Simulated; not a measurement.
# BH: geometry relaxation

System: BH.
Method: B3LYP/def2-SVP, RKS.

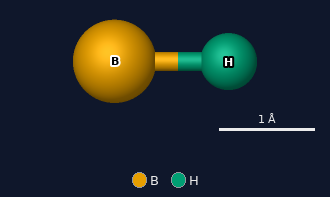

Fig. 1: The structure as given in the input (ball-and-stick view, seen at a tilt). Bond lengths as drawn: B–H 1.20 Å.

### Input file
```yaml
basis:
  gaussian:
    orbitals: def2-SVP
crystal:
  periodic: [false, false, false]
  atoms:
    - symbol: B
      position_ang: [-0.006100, -0.485500, 0.388300]
    - symbol: H
      position_ang: [-1.064200, -1.032400, 0.540300]
hamiltonian:
  xc: {name: B3LYP}
relax: {}
```

Launch command:
```bash
dft run molecule.yaml --threads 1 --pin off --max-ram 3480MiB --events-out events.jsonl --progress --plain --runs-dir runs
```

### Log
```
The last accepted step is kept in runs//last_step.txt (removed where the run ends without a failure and the disk answers)
Functional definition: B3LYP
  name "B3LYP"
  parameter a0 = 0.2
  parameter ax = 0.72
  parameter ac = 0.81
  exchange = (1 - a0 - ax)*slater_x + ax*b88_x + a0*exact_x
  correlation = (1 - ac)*vwn_rpa_c + ac*lyp_c
216 factors; integrals over basis functions are off by at most 5.6e-4 eV
mean field evaluation 1: about -687.4036 eV, gradient 6.0e0 eV
mean field evaluation 2: about -687.5546 eV, gradient 1.4e0 eV
mean field evaluation 4: about -687.5618 eV, gradient 2.9e-1 eV
mean field evaluation 8: about -687.5622 eV, gradient 1.7e-4 eV
mean field -687.56218878 eV, -25.2674443912 hartree, gradient 7.0e-6 eV, S^2 0.000000; 0 other end points of the search recorded, 0 dependent functions left out
the calculation of the forces begins
reference -687.56234649 eV, -25.2674501868 hartree; 3, 3 occupied and 16, 16 virtual orbitals, 216 factors
relax step   1: F+E_penalty+E_count = -687.56218878 eV  Δ(F+E_penalty+E_count) = +0.000e0 eV  max|allowed force component| = 8.865e-1 eV/Å  Δτ_max = 0.0000 Å  (19 SCF iters, accepted)
these checks for a lower state are left out or cut short: starts, cluster_reference, orbital_swaps, neighbouring_geometries, increment
216 factors; integrals over basis functions are off by at most 6.4e-4 eV
mean field evaluation 16: about -687.5823 eV, gradient 2.6e-4 eV
mean field -687.58231010 eV, -25.2681838362 hartree, gradient 7.2e-6 eV, S^2 0.000000; 0 other end points of the search recorded, 0 dependent functions left out
the calculation of the forces begins
reference -687.58246941 eV, -25.2681896908 hartree; 3, 3 occupied and 16, 16 virtual orbitals, 216 factors
relax step   2: F+E_penalty+E_count = -687.58231010 eV  Δ(F+E_penalty+E_count) = -2.012e-2 eV  max|allowed force component| = 2.819e-1 eV/Å  Δτ_max = 0.0154 Å  (22 SCF iters, accepted)
these checks for a lower state are left out or cut short: starts, cluster_reference, orbital_swaps, neighbouring_geometries, increment
216 factors; integrals over basis functions are off by at most 6.9e-4 eV
mean field -687.58484823 eV, -25.2682771106 hartree, gradient 1.1e-5 eV, S^2 0.000000; 0 other end points of the search recorded, 0 dependent functions left out
the calculation of the forces begins
reference -687.58500828 eV, -25.2682829924 hartree; 3, 3 occupied and 16, 16 virtual orbitals, 216 factors
relax step   3: F+E_penalty+E_count = -687.58484823 eV  Δ(F+E_penalty+E_count) = -2.538e-3 eV  max|allowed force component| = 1.680e-2 eV/Å  Δτ_max = 0.0076 Å  (18 SCF iters, accepted)
these checks for a lower state are left out or cut short: starts, cluster_reference, orbital_swaps, neighbouring_geometries, increment
216 factors; integrals over basis functions are off by at most 6.9e-4 eV
mean field -687.58485776 eV, -25.2682774609 hartree, gradient 2.6e-5 eV, S^2 0.000000; 0 other end points of the search recorded, 0 dependent functions left out
the calculation of the forces begins
reference -687.58501786 eV, -25.2682833444 hartree; 3, 3 occupied and 16, 16 virtual orbitals, 216 factors
relax step   4: F+E_penalty+E_count = -687.58485776 eV  Δ(F+E_penalty+E_count) = -9.530e-6 eV  max|allowed force component| = 2.331e-4 eV/Å  Δτ_max = 0.0005 Å  (15 SCF iters, accepted)
216 factors; integrals over basis functions are off by at most 6.9e-4 eV
mean field evaluation 32: about -687.5875 eV, gradient 4.2e-2 eV
```

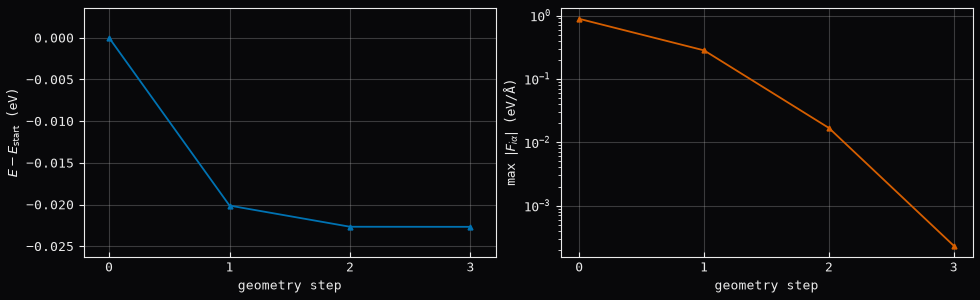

Fig. 2: Progress of the relaxation, step by step (the first geometry is step 0 here and step 1 in the log).

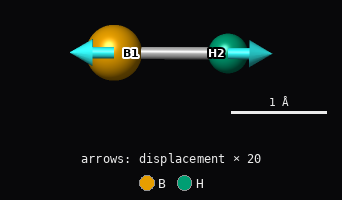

Fig. 3: The starting structure with the displacements as teal arrows, magnified 20 times (ball-and-stick view, seen at a tilt). The two geometries are laid on each other by the best rigid fit. The largest moves after the best rigid fit, 0.023 Å, are those of B1 and H2. Largest moves by element: H 0.023 Å, B 0.023 Å. Among the contacts that change: B1–H2 1.201 → 1.248 Å. The energy falls by 0.023 eV in 3 geometry steps. The largest force component goes from 0.89 to 0.00023 eV/Å. (Atoms are counted from 1 in the order of the input.)

```
mean field -687.58485776 eV, -25.2682774609 hartree, gradient 2.6e-5 eV, S^2 0.000000; 1 other end points of the search recorded, 0 dependent functions left out
the calculation of the forces begins
reference -687.58501786 eV, -25.2682833444 hartree; 3, 3 occupied and 16, 16 virtual orbitals, 216 factors
Total energy: -687.58501786 eV, -25.2682833444 hartree
Atom 0 at     0.014563    -0.474820     0.385332 Å, force     0.000233     0.000120    -0.000033 eV/Å
Atom 1 at    -1.084863    -1.043080     0.543268 Å, force    -0.000233    -0.000120     0.000033 eV/Å
Dipole moment:    -0.290989    -0.150403     0.041802 e Å
```

### Trajectory as extended XYZ (Å, eV, eV/Å), 4 frames, from step=1 to step=4
```
2
Properties=species:S:1:pos:R:3:forces:R:3 step=1 energy=-687.56219
B    -0.0061   -0.4855    0.3883    0.8865   0.4582  -0.1274
H    -1.0642   -1.0324    0.5403   -0.8865  -0.4582   0.1274
2
Properties=species:S:1:pos:R:3:forces:R:3 step=2 energy=-687.58231
B     0.0075   -0.4785    0.3864    0.2819   0.1457  -0.0405
H    -1.0778   -1.0394    0.5422   -0.2819  -0.1457   0.0405
2
Properties=species:S:1:pos:R:3:forces:R:3 step=3 energy=-687.58485
B     0.0141   -0.4750    0.3854    0.0168   0.0087  -0.0024
H    -1.0844   -1.0429    0.5432   -0.0168  -0.0087   0.0024
2
Properties=species:S:1:pos:R:3:forces:R:3 step=4 energy=-687.58486
B     0.0146   -0.4748    0.3853    0.0002   0.0001   0.0000
H    -1.0849   -1.0431    0.5433   -0.0002  -0.0001   0.0000
```

### Key numbers

| quantity | value |
| --- | --- |
| outcome | converged |
| total energy | −25.268283 hartree |
| basis functions | 19 |
| largest force | 0.000 eV/Å |
| SCF solution under orbital rotations | stable |
| dipole moment | 1.59 D |
| hardware | 1 thread of Arm Neoverse V1, 112 GiB of memory available, shared host |
| wall time | 0.91 s |
| peak memory | 0.083 GiB |
